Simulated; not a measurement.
**I(V) of Au(100) / 2 layers MgO / Au(100)**

How much leaks through the barrier in Au(100) / 2 layers MgO / Au(100)?

Main program and level: unnamed code; plane-wave DFT, PBE+D3(BJ), PAW files; relaxation of a short slab with its lowest layers held; PAW set soft_1, in the first sound run; inputs show where later runs differ.

### Step 1. Starting point

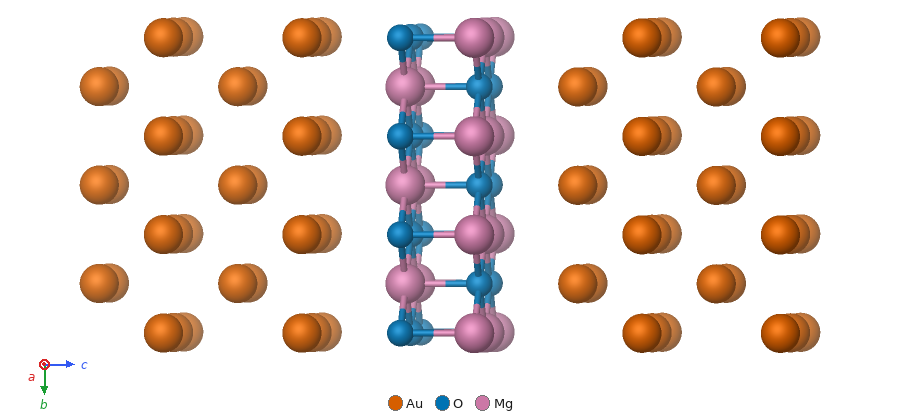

Start, viewed from the side, with the c axis across the page; gold orange, oxygen blue, magnesium pink. 2×3×1 cells are drawn. Some periodic images of atoms are drawn too.

The cell holds 12 atoms: 8 Au, 2 O and 2 Mg. Its edges and angles: a = 2.884 Å, b = 2.884 Å, c = 35.210 Å, α = 90.0°, β = 90.0°, γ = 90.0°. It derives from MgO and Au. Vacuum lies along c.

### Step 2. Relaxing the junction's middle

The distances at the junction aren't known in advance. A short slab of four layers a side finds them cheaply; its lowest layers are held. D3(BJ) dispersion is added in case the barrier binds weakly; it also acts between the metal's atoms, where it tends to overbind.

Input file input.yaml:

```yaml
crystal:
  lattice:
    - [2.8837582304, 0.0, 0.0]
    - [0.0, 2.8837582304, 0.0]
    - [0.0, 0.0, 35.2098182278]
  atoms:
    - { symbol: Au, position: [0.5, 0.5, 0.1704070143] }
    - { symbol: Au, position: [0.0, 0.0, 0.2283205482] }
    - { symbol: Au, position: [0.5, 0.5, 0.2862340821] }
    - { symbol: Au, position: [0.0, 0.0, 0.3441476159] }
    - { symbol: O, position: [0.0, 0.0, 0.4265110062] }
    - { symbol: Mg, position: [0.5, 0.5, 0.4265110062] }
    - { symbol: O, position: [0.5, 0.5, 0.4882854866] }
    - { symbol: Mg, position: [0.0, 0.0, 0.4882854866] }
    - { symbol: Au, position: [0.5, 0.5, 0.5706488769] }
    - { symbol: Au, position: [0.0, 0.0, 0.6285624108] }
    - { symbol: Au, position: [0.5, 0.5, 0.6864759446] }
    - { symbol: Au, position: [0.0, 0.0, 0.7443894785] }
kpoints:
  mp_grid: { grid: [9, 9, 1] }
hamiltonian:
  xc: pbe
  dispersion: d3bj
  pseudopotentials: { kind: paw, paw: { folder: soft_1 } }
scf:
  occupations: { method: fermi_dirac, width: 0.1 }
relax:
  f_tol: 0.03
  max_steps: 80
  constraints: [{ sites: [0, 1] }]
output:
  write_potential: true
  write_density: true
  volumetric_format: npy
```

Command:

```sh
> dft run input.yaml --threads 4 --pin off --max-ram 15360MiB --backend cpu --events-out ev --progress --plain --runs-dir out
```

Numbers of over 12 decimals in the logs are rounded to 6 here.

What it wrote:

```text
Warning: crystal.symmetry: narrowed to the stabiliser of the relax constraints — unitary ops 16 → 8; lowered at sites 0, 1, 10, 11 (the operations that carried what is held of a site onto what its image site leaves free; the constrained walk keeps no symmetry that its constraints do not admit)
Engine: dft, aarch64-unknown-linux-gnu
Pseudopotentials: kind: paw
Pseudopotential: Au, paw, valence charge 19, recommended cutoff 420 eV (normal), soft_1/Au.paw
Pseudopotential: O, paw, valence charge 6, recommended cutoff 420 eV (normal), soft_1/O.paw
Pseudopotential: Mg, paw, valence charge 10, recommended cutoff 420 eV (normal), soft_1/Mg.paw
Functional definition: PBE
  parameter kappa = 0.804
  parameter beta = 0.066725
  exchange = pbe_x(kappa = kappa, mu = beta*pi^2/3)
  correlation = pbe_c(beta = beta)
Crystal: 12 atoms, lattice volume = 292.807 Å³
Basis set: ecut = 420 eV, 5705 PW (Γ), exchange–correlation on 40×40×480 points (8 copies of the dense FFT grid, shifted against one another)
Bands: 111, of which v1, the nominal top of the filled ones, is band 92 counted from 1 (91 counted from 0)
Symmetry: 8 space group operations
k-points: 15 of 81
Non-local potential: Au, projectors of the file, l = 0: 3, l = 1: 2, l = 2: 2, l = 3: 1
Non-local potential: O, projectors of the file, l = 0: 2, l = 1: 2, l = 2: 1
Non-local potential: Mg, projectors of the file, l = 0: 3, l = 1: 2, l = 2: 1
PAW form: soft (Blöchl's): semilocal exchange-correlation on the pseudo side does not see the compensation charge
PAW one-centre angular grid: Au, 590 points (default); XC on 64 Gauss nodes
PAW one-centre angular grid: O, 110 points (default); XC on 64 Gauss nodes
PAW one-centre angular grid: Mg, 110 points (default); XC on 64 Gauss nodes
Initial density: superposition of atomic densities (neutral atoms: chi_scale 0, normalization atom)
Initial wavefunctions: pseudopotential atomic-orbital guess
Functional: x = pbe(κ = 0.804, μ = 0.219515), c = pbe(β = 0.066725)
SCF iter   1: F=—  HF=-110208.387829 eV  |F-HF|=—  |Δ(HF+E_count)|=         —  Δρ=8.45e-2  dr2=3.72e1  ethr=3.10e-3  ⟨swp⟩=7.3  Hψ=6915  notcnv=0  defer=28
preconditioner: auto → LDOS  [metal: Δε(μ)=0.039 eV  Ē_g=9.829 eV  σ=0.100 eV  W_gap=0.10  n_scr=88 (ndim 8)  ℏωp=22.1 eV  f_vac=0.343  D(μ)=3.91/eV (n_scr^D=16)  β→1.0]
SCF iter   2: F=—  HF=-110207.342755 eV  |F-HF|=—  |Δ(HF+E_count)|=    1.05e0  Δρ=1.04e-1  dr2=2.91e1  ethr=3.10e-3  ⟨swp⟩=4.0  Hψ=4285  notcnv=0  defer=132
SCF iter   3: F=—  HF=-110201.268764 eV  |F-HF|=—  |Δ(HF+E_count)|=    6.07e0  Δρ=8.99e-3  dr2=2.26e0  ethr=3.10e-3  ⟨swp⟩=3.1  Hψ=3244  notcnv=0  defer=134
SCF iter   4: F=—  HF=-110201.039557 eV  |F-HF|=—  |Δ(HF+E_count)|=   2.29e-1  Δρ=1.04e-2  dr2=3.50e-1  ethr=1.23e-3  ⟨swp⟩=2.2  Hψ=2523  notcnv=0  defer=140
SCF iter   5: F=—  HF=-110200.945717 eV  |F-HF|=—  |Δ(HF+E_count)|=   9.38e-2  Δρ=1.63e-3  dr2=8.22e-3  ethr=1.90e-4  ⟨swp⟩=2.1  Hψ=2642  notcnv=0  defer=140
SCF iter   6: F=—  HF=-110200.944776 eV  |F-HF|=—  |Δ(HF+E_count)|=   9.40e-4  Δρ=4.12e-4  dr2=7.62e-4  ethr=4.47e-6  ⟨swp⟩=2.4  Hψ=2708  notcnv=0  defer=140
SCF iter   7: F=—  HF=-110200.944838 eV  |F-HF|=—  |Δ(HF+E_count)|=   6.18e-5  Δρ=1.64e-4  dr2=1.79e-4  ethr=4.14e-7  ⟨swp⟩=2.0  Hψ=2361  notcnv=0  defer=140
SCF iter   8: F=—  HF=-110200.944834 eV  |F-HF|=—  |Δ(HF+E_count)|=   4.57e-6  Δρ=6.22e-5  dr2=5.17e-5  ethr=9.71e-8  ⟨swp⟩=2.0  Hψ=2293  notcnv=0  defer=140
SCF iter   9: F=-110200.944832 eV  HF=-110200.944836 eV  |F-HF|=4.13e-6  |Δ(HF+E_count)|=   2.51e-6  Δρ=1.73e-5  dr2=4.73e-6  ethr=1.22e-8  ⟨swp⟩=12.1  Hψ=15488  notcnv=0
SCF 1 converged in 9 iterations: F = -110200.944832 eV  dr2 = 4.73e-6
  greatest PAW one-centre occupation: 1.000 electrons in one spin orbital (limit 2), on the Au atom at site 9 (counted from 0), in its partial waves of l = 0
relax step   1: F+E_penalty+E_count = -110200.94483206 eV  Δ(F+E_penalty+E_count) = +0.000e0 eV  max|allowed force component| = 3.770e-1 eV/Å  Δτ_max = 0.0000 Å  (9 SCF iters, dr2 threshold 2.25e-5 eV, accepted)
Initial density: handed on by an earlier stage of this run
Initial wavefunctions: those handed on with the density
iter 1 solved again at ethr=1.99e-4 eV; its pass at ethr=3.10e-3 eV (dr2=3.66e-1 eV) is discarded
SCF iter   1: F=—  HF=-110201.056004 eV  |F-HF|=—  |Δ(HF+E_count)|=         —  Δρ=6.51e-3  dr2=3.70e-1  ethr=1.99e-4  ⟨swp⟩=1.3  Hψ=6137  notcnv=0  defer=116
preconditioner: auto → LDOS  [metal: Δε(μ)=0.057 eV  Ē_g=10.034 eV  σ=0.100 eV  W_gap=0.14  n_scr=88 (ndim 8)  ℏωp=22.1 eV  f_vac=0.340  D(μ)=2.88/eV (n_scr^D=14)  β→1.0]
SCF iter   2: F=—  HF=-110201.047895 eV  |F-HF|=—  |Δ(HF+E_count)|=   8.11e-3  Δρ=4.57e-3  dr2=1.49e-1  ethr=1.99e-4  ⟨swp⟩=2.0  Hψ=2704  notcnv=0  defer=116
SCF iter   3: F=—  HF=-110201.016034 eV  |F-HF|=—  |Δ(HF+E_count)|=   3.19e-2  Δρ=1.42e-3  dr2=1.42e-2  ethr=8.08e-5  ⟨swp⟩=2.2  Hψ=3031  notcnv=0  defer=140
SCF iter   4: F=—  HF=-110201.013107 eV  |F-HF|=—  |Δ(HF+E_count)|=   2.93e-3  Δρ=3.04e-4  dr2=4.60e-4  ethr=7.72e-6  ⟨swp⟩=3.1  Hψ=2554  notcnv=0  defer=140
SCF iter   5: F=—  HF=-110201.012903 eV  |F-HF|=—  |Δ(HF+E_count)|=   2.03e-4  Δρ=8.02e-5  dr2=2.80e-5  ethr=2.50e-7  ⟨swp⟩=2.2  Hψ=2469  notcnv=0  defer=140
SCF iter   6: F=-110201.012907 eV  HF=-110201.012911 eV  |F-HF|=3.70e-6  |Δ(HF+E_count)|=   7.13e-6  Δρ=3.63e-5  dr2=7.24e-6  ethr=4.83e-9  ⟨swp⟩=12.1  Hψ=15773  notcnv=0
SCF 2 converged in 6 iterations: F = -110201.012907 eV  dr2 = 7.24e-6
  greatest PAW one-centre occupation: 1.000 electrons in one spin orbital (limit 2), on the Au atom at site 2 (counted from 0), in its partial waves of l = 0
relax step   2: F+E_penalty+E_count = -110201.01290690 eV  Δ(F+E_penalty+E_count) = -6.807e-2 eV  max|allowed force component| = 2.255e-1 eV/Å  Δτ_max = 0.1920 Å  (6 SCF iters, dr2 threshold 8.89e-6 eV, accepted)
SCF iter   1: F=—  HF=-110201.106264 eV  |F-HF|=—  |Δ(HF+E_count)|=         —  Δρ=7.47e-3  dr2=2.77e-1  ethr=2.48e-3  ⟨swp⟩=5.5  Hψ=4224  notcnv=0  defer=110
preconditioner: auto → LDOS  [metal: Δε(μ)=0.063 eV  Ē_g=10.060 eV  σ=0.100 eV  W_gap=0.15  n_scr=88 (ndim 8)  ℏωp=22.1 eV  f_vac=0.345  D(μ)=3.00/eV (n_scr^D=14)  β→1.0]
SCF iter   2: F=—  HF=-110201.099400 eV  |F-HF|=—  |Δ(HF+E_count)|=   6.86e-3  Δρ=5.97e-3  dr2=1.89e-1  ethr=1.51e-4  ⟨swp⟩=2.6  Hψ=3274  notcnv=0  defer=139
SCF iter   3: F=—  HF=-110201.052976 eV  |F-HF|=—  |Δ(HF+E_count)|=   4.64e-2  Δρ=1.50e-3  dr2=8.76e-3  ethr=1.03e-4  ⟨swp⟩=2.1  Hψ=2592  notcnv=0  defer=139
SCF iter   4: F=—  HF=-110201.050892 eV  |F-HF|=—  |Δ(HF+E_count)|=   2.08e-3  Δρ=2.83e-4  dr2=5.97e-4  ethr=4.76e-6  ⟨swp⟩=3.0  Hψ=2951  notcnv=0  defer=139
SCF iter   5: F=—  HF=-110201.050498 eV  |F-HF|=—  |Δ(HF+E_count)|=   3.93e-4  Δρ=8.83e-5  dr2=1.09e-4  ethr=3.24e-7  ⟨swp⟩=2.0  Hψ=2405  notcnv=0  defer=139
SCF iter   6: F=—  HF=-110201.050495 eV  |F-HF|=—  |Δ(HF+E_count)|=   3.24e-6  Δρ=3.36e-5  dr2=1.10e-5  ethr=5.93e-8  ⟨swp⟩=2.0  Hψ=2262  notcnv=0  defer=139
SCF iter   7: F=-110201.050495 eV  HF=-110201.050495 eV  |F-HF|=1.81e-8  |Δ(HF+E_count)|=   3.64e-7  Δρ=1.07e-5  dr2=4.83e-7  ethr=1.73e-9  ⟨swp⟩=12.0  Hψ=13541  notcnv=0
SCF 3 converged in 7 iterations: F = -110201.050495 eV  dr2 = 4.83e-7
relax step   3: F+E_penalty+E_count = -110201.05049481 eV  Δ(F+E_penalty+E_count) = -3.759e-2 eV  max|allowed force component| = 8.418e-2 eV/Å  Δτ_max = 0.1945 Å  (7 SCF iters, dr2 threshold 3.18e-6 eV, accepted)
[...]
relax step   4: F+E_penalty+E_count = -110201.06843601 eV  Δ(F+E_penalty+E_count) = -1.794e-2 eV  max|allowed force component| = 3.862e-2 eV/Å  Δτ_max = 0.1976 Å  (8 SCF iters, dr2 threshold 9.88e-7 eV, accepted)
[...]
relax step   5: F+E_penalty+E_count = -110201.07193639 eV  Δ(F+E_penalty+E_count) = -3.500e-3 eV  max|allowed force component| = 4.309e-2 eV/Å  Δτ_max = 0.1112 Å  (8 SCF iters, accepted)
SCF iter   1: F=—  HF=-110201.072320 eV  |F-HF|=—  |Δ(HF+E_count)|=         —  Δρ=2.04e-4  dr2=2.14e-4  ethr=6.44e-7  ⟨swp⟩=2.3  Hψ=2966  notcnv=0  defer=136
preconditioner: auto → LDOS  [metal: Δε(μ)=0.066 eV  Ē_g=10.166 eV  σ=0.100 eV  W_gap=0.16  n_scr=88 (ndim 8)  ℏωp=22.1 eV  f_vac=0.354  D(μ)=3.15/eV (n_scr^D=14)  β→1.0]
SCF iter   2: F=—  HF=-110201.072328 eV  |F-HF|=—  |Δ(HF+E_count)|=   8.60e-6  Δρ=1.65e-4  dr2=1.65e-4  ethr=1.16e-7  ⟨swp⟩=2.1  Hψ=2912  notcnv=0  defer=136
SCF iter   3: F=—  HF=-110201.072286 eV  |F-HF|=—  |Δ(HF+E_count)|=   4.22e-5  Δρ=3.79e-5  dr2=9.07e-6  ethr=8.94e-8  ⟨swp⟩=2.1  Hψ=2548  notcnv=0  defer=136
SCF iter   4: F=—  HF=-110201.072156 eV  |F-HF|=—  |Δ(HF+E_count)|=   1.30e-4  Δρ=9.15e-6  dr2=8.40e-7  ethr=4.93e-9  ⟨swp⟩=3.0  Hψ=3391  notcnv=0  defer=136
SCF iter   5: F=-110201.072156 eV  HF=-110201.072157 eV  |F-HF|=5.90e-8  |Δ(HF+E_count)|=   7.52e-8  Δρ=2.88e-6  dr2=8.39e-8  ethr=5.43e-11  ⟨swp⟩=9.1  Hψ=12468  notcnv=0
SCF 6 converged in 5 iterations: F = -110201.072156 eV  dr2 = 8.39e-8
relax step   6: F+E_penalty+E_count = -110201.07215649 eV  Δ(F+E_penalty+E_count) = -2.201e-4 eV  max|allowed force component| = 2.712e-2 eV/Å  Δτ_max = 0.0041 Å  (5 SCF iters, accepted)
NSCF: frozen V_eff on 15 k-points
the band table was solved once a step of the walk had ended and its energy, with any forces and stress, was formed, with the checks that follow a solve (9044 applications of the Hamiltonian). They found nothing against the state; the energy, forces and stress were not computed again (output.eigenvalues in the input reference)
WARN: The output density's exchange-correlation potential varies sharply where the density is thin. Do not read a vacuum level from v_tot or v_xc, or from such a field of the output density. On a cell that repeats whose density bears no net charge and no dipole along the vacuum's axis use v_es (v_loc + v_h of the components); under efield.dipole_correction with no amplitude use v_es + v_field, which holds any externa [...]
SCF converged after 5 iterations
Free energy (F): -110201.072156 eV
Harris-Foulkes:  -110201.072157 eV  (|F-HF|=5.90e-8)
Internal energy: -110200.976335 eV  (E = F + TS)
E sigma→0 (E₀):  -110201.024246 eV
Entropy (-TS):   -0.095822 eV (-7.985 meV/atom)
Fermi energy:    8.729537 eV
--- Per-component energies (eV) ---
  E_band       = -4039.400212
  E_kinetic    = 5109.156796
  E_local      = -296857.460228  (includes V_loc(G=0)·N_el)
  E_nonlocal   = 1279.356471
  E_hartree    = 146059.334346
  E_xc         = -1920.357909
  E_vxc        = -2344.896621  (∫ρ·V_xc dr)
  E_paw        = -78781.167860  (= ΣΔE_a)
  E_vpaw       = -3344.171680  (= ΣTr[D̂ρ^β])
  E_aug_tail   = 0.014866  (compensation charges beyond the density's cutoff)
  E_ewald      = 114915.614411
  E_disp       = -5.467227  (pairwise vdW)
  E_smearing   = -0.095822  (= −TS)
  E_closure    = -0.000000  (closes the sum)
  Σ components = -110201.072156   (vs F -110201.072156, Δ=0.00e0)
--- Forces (eV/Å), atoms counted from 1 ---
  atom   1  Au     0.00000000     0.00000000    -0.13193203
  atom   2  Au    -0.00000000     0.00000000     0.13021485
  atom   3  Au    -0.00000000     0.00000000     0.00040765
  atom   4  Au    -0.00000000     0.00000000     0.00220686
  atom   5  O      0.00000000     0.00000000     0.00983143
  atom   6  Mg     0.00000000     0.00000000     0.02712117
  atom   7  O      0.00000000     0.00000000    -0.02212632
  atom   8  Mg     0.00000000     0.00000000    -0.01639537
  atom   9  Au     0.00000000     0.00000000    -0.00028904
  atom  10  Au     0.00000000     0.00000000     0.00029840
  atom  11  Au    -0.00000000     0.00000000    -0.00095766
  atom  12  Au     0.00000000     0.00000000     0.00169939
  max |Σ_I F_I| component: 7.93e-5 eV/Å
--- Band table (eV; the first three rows and the last of 15) ---
  k-point 0: bands = [... 88 lower, 6.9456, 6.9604, 7.0127, 7.0127, 7.0355, 7.0355, 8.2910, 8.8949, ... 15 higher]
  k-point 1: bands = [... 88 lower, 6.8245, 6.8367, 7.0606, 7.0714, 7.0863, 7.2970, 8.8135, 9.2829, ... 15 higher]
  k-point 2: bands = [... 88 lower, 6.8188, 6.8587, 7.0067, 7.0088, 7.6212, 7.8662, 9.8150, 10.0527, ... 15 higher]
  k-point 14: bands = [... 88 lower, 9.9148, 9.9413, 11.3819, 11.4190, 11.7294, 11.7570, 13.1726, 13.2041, ... 15 higher]
--- Relaxed structure (6 steps of the walk, 6 accepted, 0 SCFs on fresh bases) ---
  F+E_penalty+E_count = -110201.07215649 eV   max|allowed force component| = 2.712e-2 eV/Å
  atoms:
    - { symbol: Au, position: [0.5, 0.5, 0.170407] }
    - { symbol: Au, position: [0.0, 0.0, 0.228321] }
    - { symbol: Au, position: [0.5, 0.5, 0.287342] }
    - { symbol: Au, position: [0, 0.0, 0.345873] }
    - { symbol: O, position: [0, 0.0, 0.420417] }
    - { symbol: Mg, position: [0.5, 0.5, 0.418489] }
    - { symbol: O, position: [0.5, 0.5, 0.480539] }
    - { symbol: Mg, position: [0, 0.0, 0.482331] }
    - { symbol: Au, position: [0.5, 0.5, 0.554948] }
    - { symbol: Au, position: [0, 0.0, 0.613485] }
    - { symbol: Au, position: [0.5, 0.5, 0.672488] }
    - { symbol: Au, position: [0, 0.0, 0.731265] }
```

Run time: 83 s. Hardware: 4 threads of Arm Neoverse V1, shared host; peak memory 1.1 GiB.

Step by step:

| step | energy less that of the first step (eV) | largest force component (eV/Å) |
| --- | --- | --- |
| 1 | 0.0000 | 0.3770 |
| 2 | -0.0681 | 0.2255 |
| 3 | -0.1057 | 0.0842 |
| 4 | -0.1236 | 0.0386 |
| 5 | -0.1271 | 0.0431 |
| 6 | -0.1273 | 0.0271 |

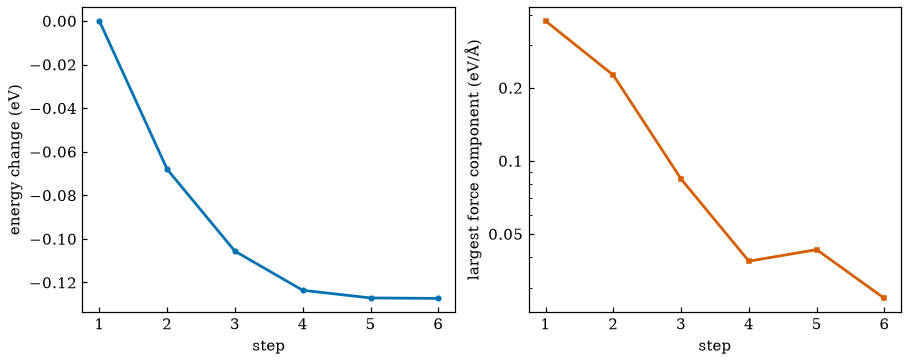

Energy and largest force along the relaxation.

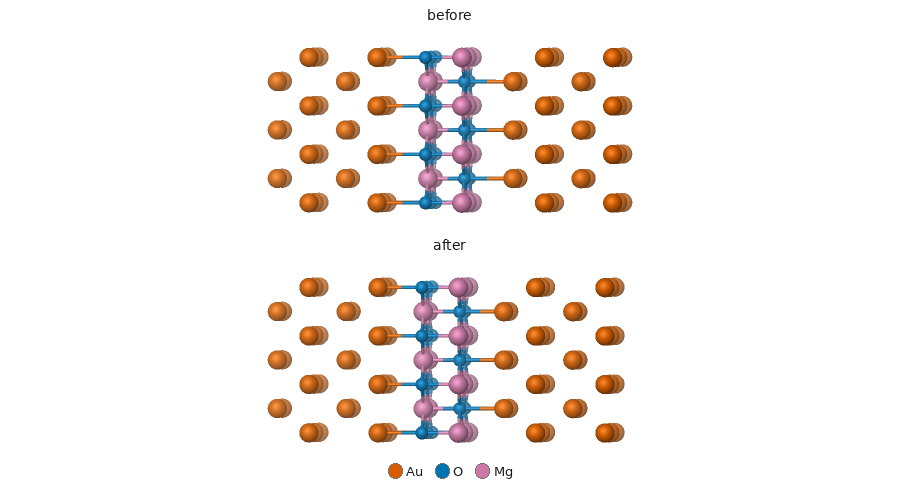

Before and after, at one scale.

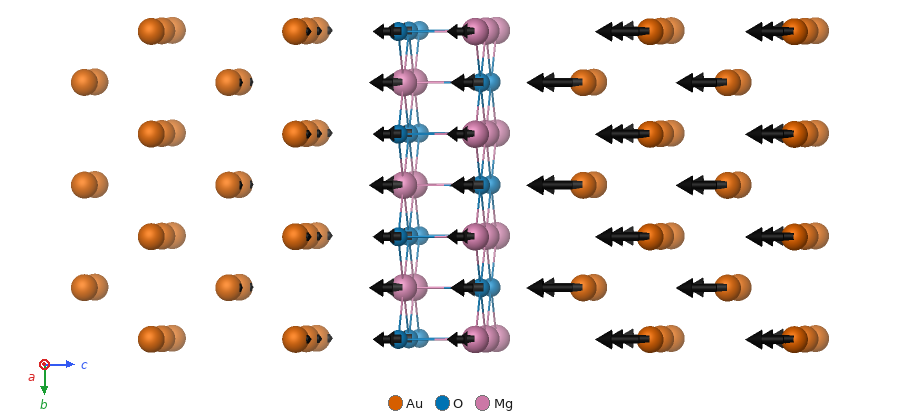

Displacements in the relaxation, exaggerated; the longest in the cell stands for 0.55 Å. 2×3×1 cells are drawn. Some periodic images of atoms are drawn too.

The atoms that moved most (Å):

| atom | dx | dy | dz | length |
| --- | --- | --- | --- | --- |
| Au9 | 0.000 | 0.000 | -0.553 | 0.553 |
| Au10 | 0.000 | 0.000 | -0.531 | 0.531 |
| Au11 | 0.000 | 0.000 | -0.493 | 0.493 |
| Au12 | 0.000 | 0.000 | -0.462 | 0.462 |
| Mg6 | 0.000 | 0.000 | -0.282 | 0.282 |
| O7 | 0.000 | 0.000 | -0.273 | 0.273 |
| O5 | 0.000 | 0.000 | -0.215 | 0.215 |
| Mg8 | 0.000 | 0.000 | -0.210 | 0.210 |

This step gave:

```
free energy             : -110201.0722 eV
energy at zero smearing : -110201.0242 eV
Fermi energy            : 8.730 eV
```

The largest force component on a free atom ends at 0.027 eV/Å, under the tolerance of 0.03, after 6 steps.

(Continued in part 2 of 2.)

[Logs are printed without paths, hosts, clocks, repeated set-up lines and the standing remarks that a program may print on its own settings, such as how far it seeks lower states.]

[Hosts, paths, dates, database ids (printed as entryN), source tags and the programs' standing remarks are cut or masked in the printed files.]
